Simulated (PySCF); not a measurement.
## C5H9F3N (charge +1): NMR shielding calculation

System: C5H9F3N, charge +1, SMILES CC(=[N+](C)C)C(F)(F)F.
Method: GIAO PBE0/pcSseg-1 NMR shielding, non-relativistic, gas phase (PySCF 2.14.0).

The geometry comes from this level: GFN2-xTB. Figures and captions count atoms from 1; the log counts them from 0 in places.

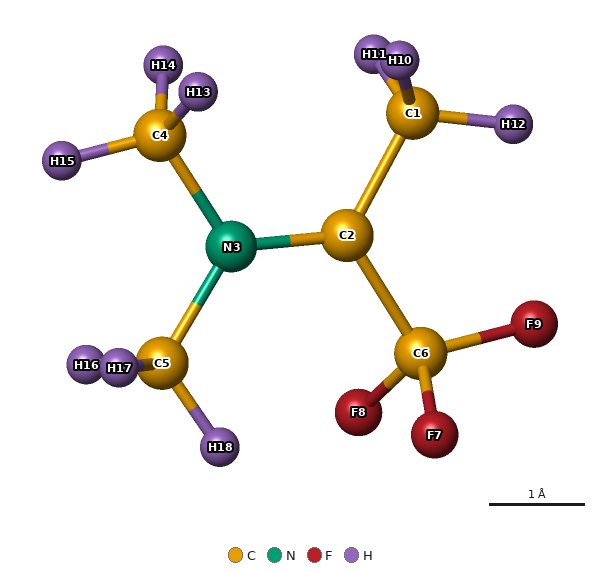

**Figure 1.** The structure (ball-and-stick view, seen at a tilt; atoms are numbered from 1 in the order of the input).

**The input**
```
{"job": {"kind": "nmr", "xc": "PBE0", "basis": "pcSseg-1"}, "charge": 1, "multiplicity": 1}
C     -1.121617     0.315655     1.508136
C     -0.627802     0.009620     0.158351
N      0.625307     0.019175    -0.143214
C      1.606992     0.296695     0.877805
C      1.179234    -0.230867    -1.448455
C     -1.666769    -0.360400    -0.915798
F     -1.667134     0.534653    -1.906526
F     -1.380867    -1.555464    -1.440144
F     -2.887101    -0.417856    -0.415598
H     -0.668156     1.231254     1.893693
H     -0.846223    -0.482692     2.205331
H     -2.204796     0.415142     1.532178
H      1.520786     1.328220     1.227485
H      1.469642    -0.361223     1.737637
H      2.607794     0.150984     0.478874
H      1.750817    -1.162284    -1.426236
H      1.866279     0.579846    -1.699489
H      0.434854    -0.304141    -2.235686
```

The first line tells a small driver script what to run in PySCF; the rest is the geometry in Å.

Launch command:
```bash
OMP_NUM_THREADS=1 python <driver script> task.json out
```

**Log**
```
coarse grid: 15336 points
cycle   1  E = -549.0968223793  dE =  1.719e+00  |g| = 9.666e-01  |ddm| = 3.608e+00
cycle   2  E = -548.8993399344  dE =  1.975e-01  |g| = 1.504e+00  |ddm| = 1.485e+00
cycle   3  E = -549.2662486458  dE = -3.669e-01  |g| = 6.573e-02  |ddm| = 8.714e-01
cycle   4  E = -549.2666636925  dE = -4.150e-04  |g| = 4.400e-02  |ddm| = 6.843e-02
cycle   5  E = -549.2669800803  dE = -3.164e-04  |g| = 1.818e-02  |ddm| = 3.522e-02
cycle   6  E = -549.2670465812  dE = -6.650e-05  |g| = 3.369e-03  |ddm| = 1.268e-02
cycle   7  E = -549.2670490871  dE = -2.506e-06  |g| = 5.138e-04  |ddm| = 2.922e-03
final grid: 150192 points
cycle   8  E = -549.3368959958  dE = -7.556e-05  |g| = 8.385e-03  |ddm| = 3.921e-02
cycle   9  E = -549.3368933730  dE =  2.623e-06  |g| = 9.458e-03  |ddm| = 1.262e-02
cycle  10  E = -549.3369127236  dE = -1.935e-05  |g| = 1.382e-03  |ddm| = 6.512e-03
cycle  11  E = -549.3369130172  dE = -2.936e-07  |g| = 3.999e-04  |ddm| = 9.864e-04
cycle  12  E = -549.3369130417  dE = -2.443e-08  |g| = 1.955e-04  |ddm| = 3.135e-04
cycle  13  E = -549.3369130485  dE = -6.868e-09  |g| = 4.224e-05  |ddm| = 1.321e-04
cycle  14  E = -549.3369130489  dE = -3.652e-10  |g| = 8.628e-06  |ddm| = 3.367e-05
```

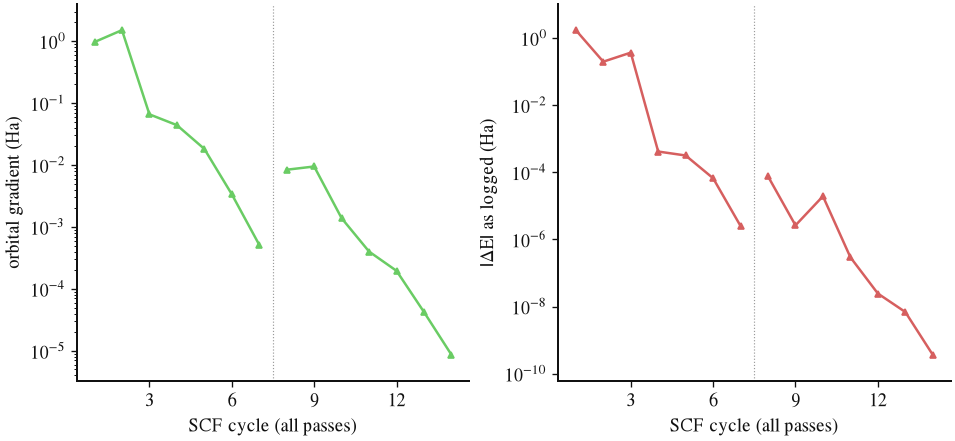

**Figure 2.** Convergence of the self-consistent field: orbital gradient and size of the energy change against the SCF cycle. The dotted line marks the change from a coarse to the final integration grid. The first 7 cycles use a coarse grid, the final grid takes over at cycle 8, and the field converges after 14 cycles in all.

```
converged SCF energy = -549.3369130489

GIAO shielding tensors (ppm)
atom      isotropic    diamagn.    paramagn.     s11        s22        s33       span
  0 C      165.087     249.915     -84.829    144.419    170.653    180.188     35.769
  1 C       -5.944     262.254    -268.199    -97.202    -37.138    116.506    213.708
  2 N       28.289     335.983    -307.695   -133.421     11.354    206.934    340.355
  3 C      140.145     249.787    -109.642    118.389    122.903    179.143     60.754
  4 C      137.881     248.797    -110.916    116.143    119.992    177.510     61.367
  5 C       60.964     243.041    -182.077     43.186     61.587     78.117     34.931
  6 F      244.897     473.374    -228.477    176.254    233.722    324.715    148.461
  7 F      244.738     474.048    -229.310    174.467    236.431    323.318    148.851
  8 F      248.895     470.094    -221.199    192.211    234.479    319.994    127.783
  9 H       29.122      29.333      -0.210     24.448     27.822     35.097     10.649
 10 H       28.978      28.489       0.489     24.782     26.547     35.605     10.824
 11 H       27.832      28.154      -0.322     22.068     28.561     32.865     10.797
 12 H       27.798      29.897      -2.099     23.901     25.956     33.538      9.637
 13 H       28.066      30.279      -2.213     23.785     26.790     33.622      9.837
 14 H       27.794      29.296      -1.501     23.065     27.419     32.899      9.834
 15 H       27.665      29.120      -1.455     24.135     25.337     33.523      9.388
 16 H       27.813      29.179      -1.365     23.641     26.233     33.566      9.926
 17 H       26.996      29.925      -2.929     21.492     29.069     30.427      8.935
```

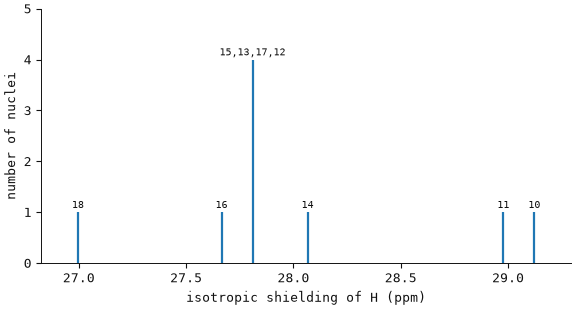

**Figure 3.** Isotropic shieldings of the hydrogen nuclei in this fixed geometry, labelled by atom number; shielding grows to the right, so chemical shift grows to the left. The least shielded is H18 (27.0 ppm), the most shielded H10 (29.1 ppm).

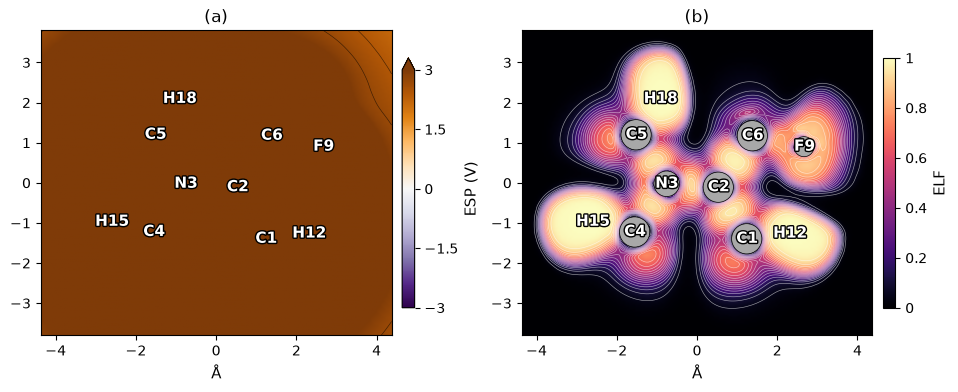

**Figure 4.** (a) molecular electrostatic potential; (b) electron localisation function on the plane of atoms C2, N3 and C5. Grey discs, where drawn, cover atomic cores. C–N (1.29 Å): the ELF peaks at about 0.95 between the atoms (a multiple bond by its length, whose ELF region spreads away from the axis). C–C (1.47 Å): the ELF peaks at about 0.95 between the atoms, as expected for localised, shared-pair bonding. C–H (1.09 Å): the ELF climbs to about 1 towards the hydrogen, as it does in any bond to H (a covalent bond by its length). C–N (1.44 Å): the ELF peaks at about 0.95 between the atoms (a shared electron pair). The potential has no marked negative region in this plane.

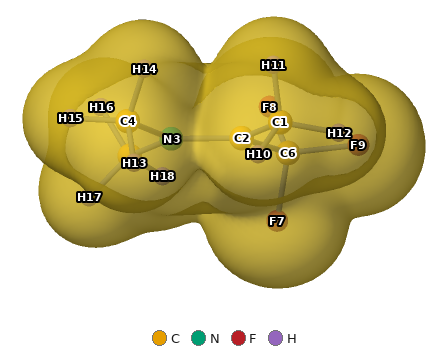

**Figure 5.** Isosurface of the total electron density at 0.05 e/Å³ (yellow), seen from the side. At this value the surface is in one piece. On the grid the lowest density along these lines, outside the cores, is 2.5 e/Å³ (C–N, 1.29 Å), 2 e/Å³ (C–F, 1.32 Å), 1.8 e/Å³ (C–C, 1.47 Å) and 1.9 e/Å³ (C–H, 1.09 Å).

**Summary**

```json
{"quantity": "outcome", "value": "converged"}
{"quantity": "total energy", "value": "−549.336913 hartree"}
{"quantity": "HOMO", "value": "−14.63 eV"}
{"quantity": "LUMO", "value": "−7.46 eV"}
{"quantity": "isotropic shielding, C", "value": "−5.9 to 165.1 ppm"}
{"quantity": "isotropic shielding, N", "value": "28.3 ppm"}
{"quantity": "isotropic shielding, F", "value": "244.7 to 248.9 ppm"}
{"quantity": "isotropic shielding, H", "value": "27.0 to 29.1 ppm"}
{"quantity": "hardware", "value": "1 CPU thread, shared host"}
{"quantity": "wall time", "value": "33 s"}
{"quantity": "peak memory", "value": "0.86 GiB"}
```

Hardware used: one thread of Arm Neoverse V2. The machine was shared with other jobs.
